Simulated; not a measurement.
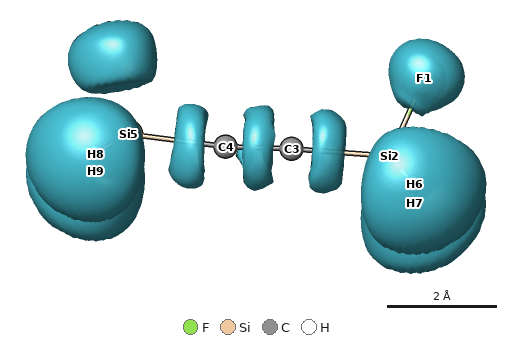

*C₂H₄FSi₂ (SMILES F[SiH2]C#C[SiH2]) (doublet). Isosurface of the ELF at 0.8 (cyan), seen from one side. Core shells and regions of very low density are left out.*

Geometry: PBE0-D4/def2-TZVP.

These are results of UKS PBE0-D4/def2-TZVPP, not measurements.

```xyz
9

F     0.3323    0.9406   -2.9246
Si    0.3488    1.5110   -1.4345
C     0.0505    0.1518   -0.2659
C    -0.1458   -0.7262    0.5574
Si   -0.4495   -2.1349    1.6402
H    -0.7298    2.5150   -1.3130
H     1.6812    2.0997   -1.1808
H    -1.7162   -1.9832    2.3948
H     0.7170   -2.4201    2.5092
```

Question: What do the ELF domains correspond to?

Answer: The ELF exceeds this value in one region between bonded C–C atoms (shared pairs), two regions between bonded C–Si atoms (shared pairs), four regions around hydrogen nuclei, one lobe on Si, pointing away from the bonds (non-bonding electrons) and one region wrapped around F (its lone pairs, merged into a ring or cap). Profiles from the grid: C–C (1.22 Å): the ELF peaks at about 0.85 between the atoms: a multiple bond. Si–F (1.60 Å): the ELF peaks at about 0.85 in the valence shell of F, 0.6 Å from its nucleus, and is about 0.45 at the midpoint.

Time and hardware: the PBE0-D4/def2-TZVPP single point behind this (9 atoms in its input) needed 1.9 s of wall time on 4 threads of AMD EPYC 9R45. Launch command: `dft run in.yaml --threads 4 --pin off --events-out ev --progress --plain --max-ram 10444MiB`. The host was shared, so the time is rough. The program was a development build.
